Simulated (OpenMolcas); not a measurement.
Excited-state calculation, with input and output: CH$_{3}$F$_{3}$Si (part 2 of 4)

CH$_{3}$F$_{3}$Si; CASPT2/ANO-S-VDZP (OpenMolcas 26.06). The geometry comes from this level: PBE0-D4/def2-TZVP.

Geometry of the input (Å):
```
C  -0.8053  -0.1827  0.5240
Si 0.7028  0.1415  -0.4564
F  1.9734  -0.5472  0.1792
F  0.5694  -0.4030  -1.9324
F  1.0140  1.6860  -0.5578
H  -1.0022  -1.2552  0.5795
H  -0.6903  0.1999  1.5401
H  -1.6698  0.3037  0.0679
```

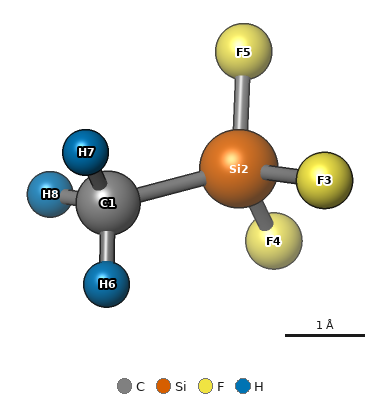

Fig. 1: The structure as given in the input (ball-and-stick view, seen at a tilt; atoms are numbered from 1 in the order of the input).

Output, continued
```
      Charge (e):
                      =   -0.0000
      Dipole Moment (debye):
      Origin of the operator (angstrom)=    0.7419    0.1499   -0.4818
                   X= -2.5932E+00               Y= -5.5721E-01               Z=  1.6868E+00           Total=  3.1433E+00
      Quadrupole Moment (debye*angstrom):
      Origin of the operator (angstrom)=    0.7419    0.1499   -0.4818
                  XX= -3.1591E+01              XY=  9.5823E-01              XZ= -2.8969E+00              YY= -3.5840E+01
                  YZ= -6.2352E-01              ZZ= -3.4163E+01
      In traceless form (debye*angstrom)
                  XX=  3.4104E+00              XY=  1.4373E+00              XZ= -4.3454E+00              YY= -2.9632E+00
                  YZ= -9.3529E-01              ZZ= -4.4726E-01
--

      LoProp population analysis for root number:  1
      -----------------------------------------------

++    LoProp analysis:
      ----------------

++    Static properties:
      ------------------

      LoProp Charges per center

                   C1       SI2      F3       F4       F5       H6       H7       H8
      Nuclear      6.0000  14.0000   9.0000   9.0000   9.0000   1.0000   1.0000   1.0000
      Electronic  -6.9025 -12.1362  -9.5336  -9.5336  -9.5336  -0.7868  -0.7869  -0.7869

      Total       -0.9025   1.8638  -0.5336  -0.5336  -0.5336   0.2132   0.2131   0.2131
--

      Natural Bond Order analysis for root number:  1

++    Natural Bond Order analysis
      ---------------------------
      Based on LoProp computed density
      -------------------------------------------------------------------------------------
      Atom A       Atom B       Bond Order
        C1           SI2            0.799
      -------------------------------------------------------------------------------------
      NBO located      1.597 electrons involved in    1 bonds.
      NBO located      0.981 non-bonded electrons on atom C1
      NBO located      0.970 non-bonded electrons on atom SI2
      NBO located      0.995 non-bonded electrons on atom SI2
      NBO located      1.000 non-bonded electrons on atom SI2
      NBO located      0.998 non-bonded electrons on atom SI2
      NBO located      0.998 non-bonded electrons on atom SI2
      NBO located      1.000 non-bonded electrons on atom F3
      NBO located      1.014 non-bonded electrons on atom F3
      NBO located      1.000 non-bonded electrons on atom F4
      NBO located      0.987 non-bonded electrons on atom F4
      NBO located      1.013 non-bonded electrons on atom F4
      NBO located      1.000 non-bonded electrons on atom F5
      NBO located      0.997 non-bonded electrons on atom F5
      NBO located      0.988 non-bonded electrons on atom F5
      The remaining   11.669 electrons are to be considered as diffuse
--

--

      Von Neumann Entropy (Root   2) =  0.99992

      Mulliken population analysis for root number:  2
      -----------------------------------------------

++    Molecular charges:
      ------------------

      Mulliken charges per centre
      ---------------------------

                C1      SI2     F3      F4      F5      H6      H7      H8
      Total    5.4639 12.7797  9.4100  9.4100  9.4100  1.1755  1.1754  1.1755

      N-E      0.5361  1.2203 -0.4100 -0.4100 -0.4100 -0.1755 -0.1754 -0.1755

      Total electronic charge=   50.000000

      Total            charge=   -0.000000
--

      Expectation values of various properties for root number:  2
      -----------------------------------------------------------

++    Molecular properties:
      ---------------------

      Charge (e):
                      =   -0.0000
      Dipole Moment (debye):
      Origin of the operator (angstrom)=    0.7419    0.1499   -0.4818
                   X= -4.3057E-01               Y= -9.2316E-02               Z=  2.7881E-01           Total=  5.2120E-01
      Quadrupole Moment (debye*angstrom):
      Origin of the operator (angstrom)=    0.7419    0.1499   -0.4818
                  XX= -4.2535E+01              XY=  4.4554E-01              XZ= -1.3463E+00              YY= -4.4510E+01
                  YZ= -2.8945E-01              ZZ= -4.3730E+01
      In traceless form (debye*angstrom)
                  XX=  1.5854E+00              XY=  6.6831E-01              XZ= -2.0195E+00              YY= -1.3771E+00
                  YZ= -4.3418E-01              ZZ= -2.0825E-01
--

      LoProp population analysis for root number:  2
      -----------------------------------------------

++    LoProp analysis:
      ----------------

++    Static properties:
      ------------------

      LoProp Charges per center

                   C1       SI2      F3       F4       F5       H6       H7       H8
      Nuclear      6.0000  14.0000   9.0000   9.0000   9.0000   1.0000   1.0000   1.0000
      Electronic  -6.5019 -12.2274  -9.4984  -9.4984  -9.4984  -0.9252  -0.9251  -0.9252

      Total       -0.5019   1.7726  -0.4984  -0.4984  -0.4984   0.0748   0.0749   0.0748
--

      Natural Bond Order analysis for root number:  2

++    Natural Bond Order analysis
      ---------------------------
      Based on LoProp computed density
      -------------------------------------------------------------------------------------
      Atom A       Atom B       Bond Order
      -------------------------------------------------------------------------------------
      NBO located      0.974 non-bonded electrons on atom C1
      NBO located      0.975 non-bonded electrons on atom SI2
      NBO located      0.999 non-bonded electrons on atom SI2
      NBO located      0.999 non-bonded electrons on atom SI2
      NBO located      0.998 non-bonded electrons on atom SI2
      NBO located      0.998 non-bonded electrons on atom SI2
      NBO located      0.999 non-bonded electrons on atom F3
      NBO located      1.013 non-bonded electrons on atom F3
      NBO located      1.012 non-bonded electrons on atom F3
      NBO located      0.999 non-bonded electrons on atom F4
      NBO located      1.007 non-bonded electrons on atom F4
      NBO located      0.979 non-bonded electrons on atom F4
      NBO located      0.999 non-bonded electrons on atom F5
      NBO located      0.996 non-bonded electrons on atom F5
      NBO located      0.977 non-bonded electrons on atom F5
      The remaining   10.646 electrons are to be considered as diffuse
--

--

      Von Neumann Entropy (Root   3) =  0.00222

      Mulliken population analysis for root number:  3
      -----------------------------------------------

++    Molecular charges:
      ------------------

      Mulliken charges per centre
      ---------------------------

                C1      SI2     F3      F4      F5      H6      H7      H8
      Total    4.7755 12.8048  9.3642  9.3643  9.3642  1.4423  1.4422  1.4424

      N-E      1.2245  1.1952 -0.3642 -0.3643 -0.3642 -0.4423 -0.4422 -0.4424

      Total electronic charge=   50.000000

      Total            charge=   -0.000000
--

      Expectation values of various properties for root number:  3
      -----------------------------------------------------------

++    Molecular properties:
      ---------------------

      Charge (e):
                      =   -0.0000
      Dipole Moment (debye):
      Origin of the operator (angstrom)=    0.7419    0.1499   -0.4818
                   X=  1.8143E+00               Y=  3.9026E-01               Z= -1.1827E+00           Total=  2.2007E+00
      Quadrupole Moment (debye*angstrom):
      Origin of the operator (angstrom)=    0.7419    0.1499   -0.4818
                  XX= -5.3669E+01              XY= -1.0494E-01              XZ=  3.1860E-01              YY= -5.3202E+01
                  YZ=  6.9180E-02              ZZ= -5.3387E+01
      In traceless form (debye*angstrom)
                  XX= -3.7430E-01              XY= -1.5740E-01              XZ=  4.7791E-01              YY=  3.2588E-01
                  YZ=  1.0377E-01              ZZ=  4.8424E-02
--

      LoProp population analysis for root number:  3
      -----------------------------------------------

++    LoProp analysis:
      ----------------

++    Static properties:
      ------------------

      LoProp Charges per center

                   C1       SI2      F3       F4       F5       H6       H7       H8
      Nuclear      6.0000  14.0000   9.0000   9.0000   9.0000   1.0000   1.0000   1.0000
      Electronic  -6.1044 -12.3105  -9.4622  -9.4622  -9.4622  -1.0662  -1.0661  -1.0662

      Total       -0.1044   1.6895  -0.4622  -0.4622  -0.4622  -0.0662  -0.0661  -0.0662
--

      Natural Bond Order analysis for root number:  3

++    Natural Bond Order analysis
      ---------------------------
      Based on LoProp computed density
      -------------------------------------------------------------------------------------
      Atom A       Atom B       Bond Order
      -------------------------------------------------------------------------------------
      NBO located      0.972 non-bonded electrons on atom SI2
      NBO located      0.999 non-bonded electrons on atom SI2
      NBO located      0.999 non-bonded electrons on atom SI2
      NBO located      0.998 non-bonded electrons on atom SI2
      NBO located      0.998 non-bonded electrons on atom SI2
      NBO located      0.999 non-bonded electrons on atom F3
      NBO located      1.003 non-bonded electrons on atom F3
      NBO located      1.003 non-bonded electrons on atom F3
      NBO located      0.967 non-bonded electrons on atom F4
      NBO located      0.999 non-bonded electrons on atom F4
      NBO located      1.001 non-bonded electrons on atom F4
      NBO located      0.958 non-bonded electrons on atom F5
      NBO located      0.999 non-bonded electrons on atom F5
      NBO located      1.001 non-bonded electrons on atom F5
      The remaining   10.056 electrons are to be considered as diffuse
--

--

      Average orbitals are written to the RASORB file
      Natural orbitals for root   1 are written to the RASORB.1 file
      Natural orbitals for root   2 are written to the RASORB.2 file
      Natural orbitals for root   3 are written to the RASORB.3 file
      Spin density orbitals for root   1 are written to the SPDORB.1 file
      Spin density orbitals for root   2 are written to the SPDORB.2 file
      Spin density orbitals for root   3 are written to the SPDORB.3 file

--- Stop Module: rasscf /rc=_RC_ALL_IS_WELL_ ---
           step3.RasOrb.3 step3.rasscf.h5 step3.SpdOrb.1 step3.SpdOrb.2 step3.SpdOrb.3 xmldump
--- Module rasscf spent 2 seconds ---

--- Start Module: caspt2 ---

                                              &CASPT2

                       available to each process: 1.9 GB of memory, 1 thread

++    Wave function specifications:
      -----------------------------

      Number of closed shell electrons          36
      Number of electrons in active shells       2
      Max number of holes in RAS1 space          0
      Max number of electrons in RAS3 space      0
      Number of inactive orbitals               18
      Number of active orbitals                  2
      Number of secondary orbitals              63
      Spin quantum number                      0.0
      State symmetry                             1
      Number of CSFs                             3
      Number of CASSCF root(s) available         3
      CASPT2 state passed to geometry opt.       3
      A file JOBMIX will be created
      This is a MULTI-STATE CASSCF reference
      Number of CI roots used                    3
      These are:                                 1   2   3
      Off-diagonal elements of Heff are computed
--

++    Orbital specifications:
      -----------------------

      Symmetry species                           1
                                                 a
      Frozen orbitals                            6
      Inactive orbitals                         18
      Active orbitals                            2
      Secondary orbitals                        63
      Deleted orbitals                           0
      Number of basis functions                 89
--

++    CASPT2 specifications:
      ----------------------

      Type of calculation                        MS-CASPT2
      Fock operator                              state-specific
      IPEA shift                                 0.25
      Real shift                                 0.00
      Imaginary shift                            0.20
      The input orbitals will be transformed to quasi-canonical
--

--------------------------------------------------------------------------------
 Estimated memory requirements:
  POLY3 :                   250070
  RHS:                      967028
  SIGMA :                   939472
  PRPCTL:                        0
 Available workspace:    232484627

++ CASPT2 computation for group   1

********************************************************************************
 Multi-State initialization phase begins for group   1
--------------------------------------------------------------------------------
********************************************************************************
 Compute H0 matrices for state    1
--------------------------------------------------------------------------------
--------------------------------------------------------------------------------
 H0 matrices have been computed.

********************************************************************************
  CASPT2 EQUATION SOLUTION
--------------------------------------------------------------------------------

  Total nr of CASPT2 parameters:
   Before reduction:      845640
   After  reduction:      834138

 Variance of |WF0>:       3.9116629497

 The contributions to the second order correlation energy in atomic units.
-----------------------------------------------------------------------------------------------------------------------------
  IT.      VJTU        VJTI        ATVX        AIVX        VJAI        BVAT        BJAT        BJAI        TOTAL       RNORM
-----------------------------------------------------------------------------------------------------------------------------
   1    -0.000162   -0.000534   -0.001142   -0.020306   -0.015710   -0.011744   -0.076023   -0.722330   -0.847951    0.003493
   2    -0.000159   -0.000536   -0.001115   -0.020314   -0.015764   -0.011756   -0.076088   -0.722312   -0.848045    0.000417
   3    -0.000155   -0.000536   -0.001115   -0.020324   -0.015770   -0.011758   -0.076100   -0.722326   -0.848085    0.000046
   4    -0.000155   -0.000536   -0.001115   -0.020324   -0.015771   -0.011758   -0.076099   -0.722325   -0.848084    0.000005
-----------------------------------------------------------------------------------------------------------------------------

  FINAL CASPT2 RESULT:

      Reference energy:        -627.1308475156
      E2 (Non-variational):      -0.8480836739
      Shift correction:          -0.0030751537
      E2 (Variational):          -0.8511588277
      Total energy:            -627.9820063433
      Residual norm:              0.0000004989
      Reference weight:           0.81545

      Contributions to the CASPT2 correlation energy
      Active & Virtual Only:         -0.0128731748
      One Inactive Excited:          -0.0965783382
      Two Inactive Excited:          -0.7386321609

++ Denominators, etc.
--------------------------------------------------------------------------------------------------------------
 Report on small energy denominators, large coefficients, and large energy contributions.
CASE  SYMM ACTIVE-MIX  NON-ACTIVE INDICES          DENOMINATOR     RHS VALUE       COEFFICIENT     CONTRIBUTION
AIVX     1  Mu1.0001  In1.024 Se1.030               0.96451765     -0.04123931      0.03474117     -0.00143270
AIVX     1  Mu1.0001  In1.023 Se1.031               0.96456344     -0.04124710      0.03474655     -0.00143319
AIVX     1  Mu1.0001  In1.024 Se1.036               1.08350321     -0.03354651      0.02545481     -0.00085392
AIVX     1  Mu1.0001  In1.023 Se1.037               1.08356198      0.03353847     -0.02544714     -0.00085346
--

   (Skipping property calculation,
    use PROP keyword to activate)
--

++ CASPT2 computation for group   2

********************************************************************************
 Multi-State initialization phase begins for group   2
```

Cost: the OpenMolcas run behind this (8 atoms in its input) needed 9.3 s on one thread of Intel Xeon Platinum 8488C (Sapphire Rapids). Launch command: `pymolcas step3.inp > step3.log`. The host was shared with other jobs, which can slow a run.
